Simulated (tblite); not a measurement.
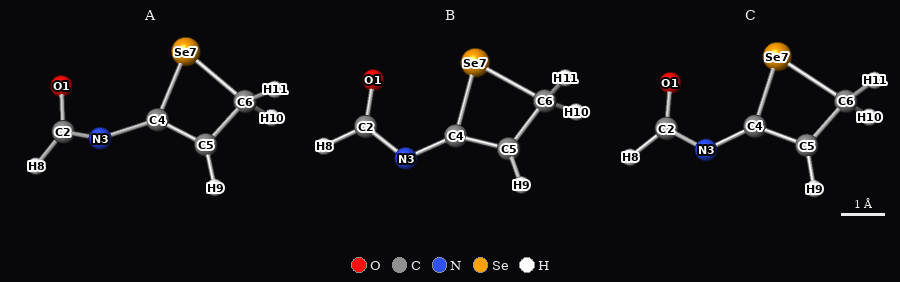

3 geometries from one relaxation of C4H4NOSe (multiplicity 2), in shuffled order. A ball-and-stick model, seen at a tilt.

All numbers below come from tblite, GFN2-xTB geometry optimisation, gas phase. 

### Put them in the order of the run, from the start to the converged end.

A, C, B. They are steps 0, 12, 43, at +154.8 kJ/mol, +21.1 kJ/mol relative to the last. After 43 geometry steps the energy has fallen by 154.8 kJ/mol. The largest move after the best rigid fit is that of N3, 0.69 Å. Largest moves by element: N 0.69 Å, H 0.66 Å, Se 0.47 Å, C 0.46 Å, O 0.36 Å. Some distances before and after: O1–Se7 3.165 → 2.479 Å, C2–Se7 3.477 → 3.014 Å, C6–Se7 1.882 → 2.035 Å, N3–C4 1.445 → 1.299 Å. Among the angles between lasting bonds that change: N3–C2–H8 120.8° → 113.3°, N3–C4–C5 131.8° → 137.9°, N3–C4–Se7 130.9° → 125.6°. Groups turn about N3–C4 by about 50°, C2–N3 by about 50°. Cost: 0.24 s on 1 thread of Arm Neoverse V1, on a shared host.
